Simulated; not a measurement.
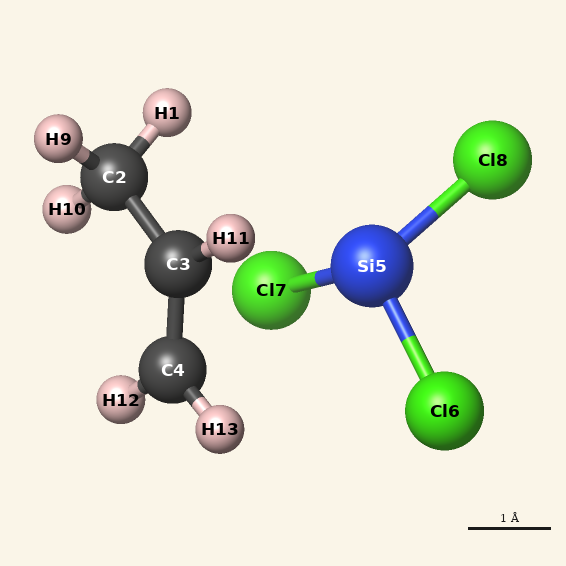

The atoms are numbered. The species is neutral and a spin doublet. The geometry was computed by an optimisation with PBE0-D4/def2-TZVP.

Q: Describe the coordination of atom 2.

A: C2 has 4 neighbours (H1 at 1.09, C3 at 1.49, H9 at 1.09, H10 at 1.09 Å); the arrangement is tetrahedral.

Q: What is the geometry at C3?

A: C3 has 3 neighbours (C2 at 1.49, C4 at 1.33, H11 at 1.09 Å); the arrangement is trigonal planar.

Q: What is the geometry at C4?

A: C4 has 3 neighbours (C3 at 1.33, H12 at 1.09, H13 at 1.08 Å); the arrangement is trigonal planar.

Q: What is the geometry at Si5?

A: Si5 has 3 neighbours (Cl6 at 2.05, Cl7 at 2.05, Cl8 at 2.06 Å); the arrangement is trigonal pyramidal.

A run of the PBE0-D4/def2-TZVP calculation behind this (13 atoms in its input) took 1.8 min (wall time) on one NVIDIA H100 GPU, with 4 threads of AMD EPYC 7R13. The host and GPU were shared, and the program was a development build.
